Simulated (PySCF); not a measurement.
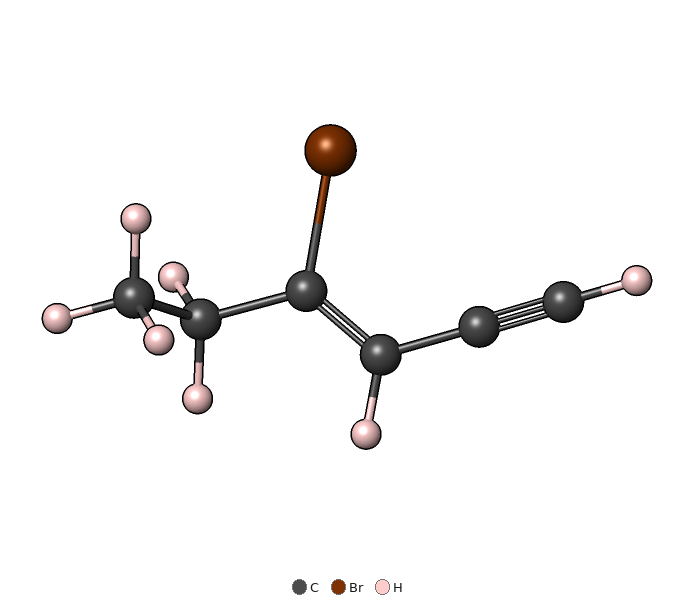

The picture comes from a calculation with PySCF.

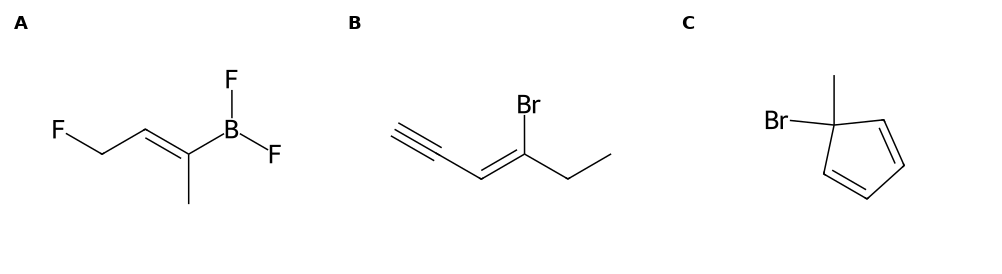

The first picture shows one of the molecules drawn in the second. Which?

B, `C#C/C=C(\Br)CC`.

Timing: 3 timed runs behind this (inputs of 14 atoms) took 1.9 to 2 min of wall time each, on one thread of Intel Xeon at 2.7 GHz. The hosts were shared with other jobs.
